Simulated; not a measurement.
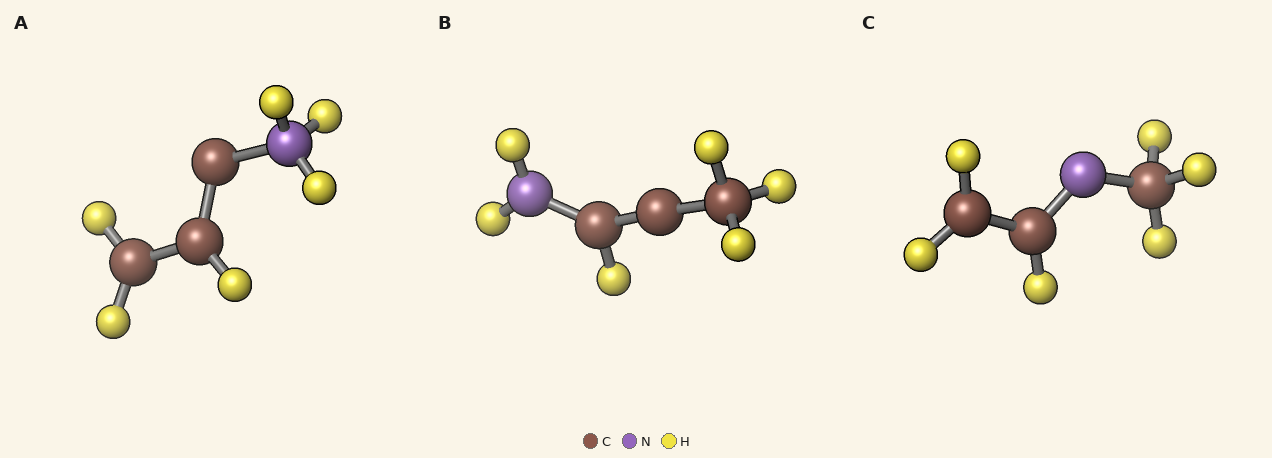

3 stationary structures of one formula. Charge +1, singlet. Geometries: PBE0-D4/def2-TZVP. Electronic energies: ωB97M-V/def2-TZVPP, without zero-point energy. No frequency run is at hand to confirm each as a minimum. Each is one conformer, not always the lowest.

**Which structure is the most stable?**

B is lowest; C lies 0.481 eV above it, A lies 0.854 eV above it.

Time and hardware: 3 timed runs behind this (wB97M-V/def2-TZVPP; inputs of 10 atoms) took 2.9 s of wall time each, on 2 threads of AMD EPYC 9R45. The hosts were shared, and the program was a development build.
